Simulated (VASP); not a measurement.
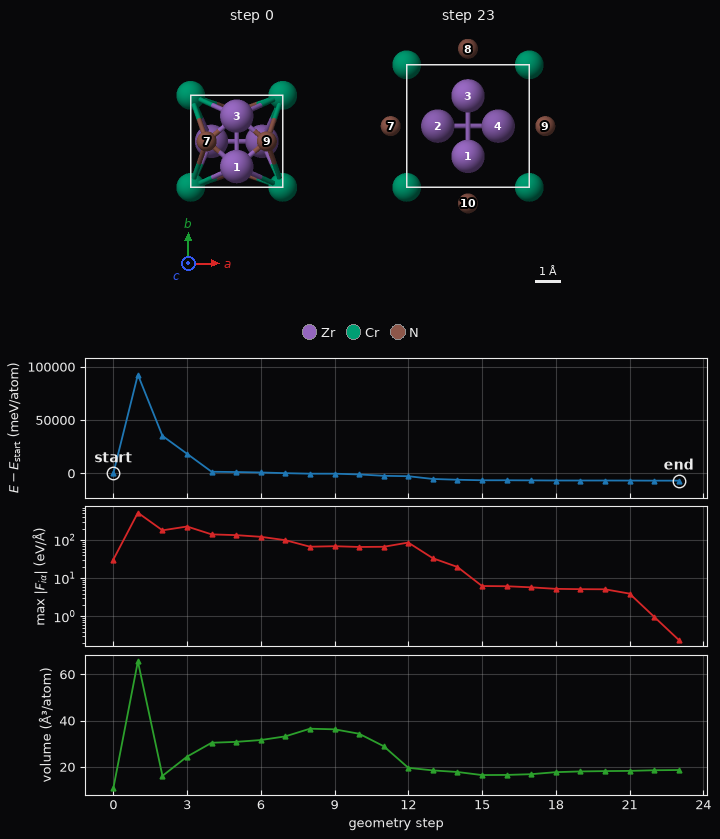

First and last geometry of a relaxation of a crystal of Zr2CrN2 (a generated structure, set up in P4_2/mmc), with the history of the run. A ball-and-stick model of the cell of the calculation, seen along the c axis.

The run lets cell and atoms move.

Level of theory: VASP, Kohn-Sham DFT of a periodic cell, PBE, VASP PAW PBE potentials, recommended.

The input:
```
PREC     = Normal         # precision mode
ENCUT    = 520            # plane-wave cutoff, eV
EDIFF    = 1E-4           # SCF threshold, eV
ISMEAR   = 0              # smearing method
SIGMA    = 0.15           # smearing width, eV
LREAL    = Auto         
LASPH    = T              # aspherical terms in the spheres
NELM     = 60             # most SCF steps
ALGO     = Fast           # electronic algorithm
ISIF     = 3              # what is computed and relaxed
LWAVE    = F              # write WAVECAR
LCHARG   = F              # write CHGCAR
ISPIN    = 2              # spin polarisation
MAGMOM   = 0 0 0 0 3 3 0 0 0 0 # initial moments
LORBIT   = 11             # projections on sites
LMAXMIX  = 4              # l up to which the mixer works
GGA      = PE             # functional
IBRION   = 2              # ionic algorithm
NSW      = 24             # ionic steps
EDIFFG   = -0.08          # ionic threshold
KPAR     = 2
```

Launched with:
```bash
cat potpaw_PBE.64/Zr_sv/POTCAR potpaw_PBE.64/Cr_pv/POTCAR potpaw_PBE.64/N/POTCAR > POTCAR
mpirun -np 2 vasp_std > vasp.out
```

> What do the curves and the structures tell?

The relaxation stopped without meeting its thresholds, so the last structure isn't shown to be converged. The largest moves relative to the cell, 1.51 Å, are those of N atoms. By element the largest moves are N 1.51 Å, Zr 0.14 Å. Cr stays in place. The volume changes by +74.6 %, with a = b 3.723 → 4.956 Å (+33.1 %), c 7.718 → 7.603 Å (−1.5 %). Some distances before and after: N–Zr 1.588 → 3.358 Å, Zr–Zr 1.683 → 2.510 Å, Cr–Zr 2.810 → 3.366 Å, N–Zr 2.705 → 2.200 Å. Near contacts open, among them: N–Zr (1.59 → 3.36 Å). Among the angles between lasting bonds that change: N–Zr–N 135.7° → 112.5°, Zr–Zr–N 67.8° → 56.2°, Zr–Zr–N 112.2° → 123.8°. The space group stays P4_2/mmc (No. 131). After 23 geometry steps the energy has fallen by 6805 meV per atom. The largest force component goes from 31 to 0.24 eV/Å. The pressure goes from 295.15 to −4.58 GPa. At step 1 the optimiser overshot: the energy rose above the start, and later steps came back. The volume changes by over a tenth within one run on a fixed set of plane waves, so the end point should be relaxed again from the new cell.

Limits of the set-up: only the magnetic order of this start and cell was tried (total moment 7.8 μB per cell).

Run time: the PBE cell relaxation behind this (10 atoms in its input) lasted 17 min of wall time on 2 MPI ranks of Intel Xeon 6975P-C (Granite Rapids). The host was shared, so the time is rough.
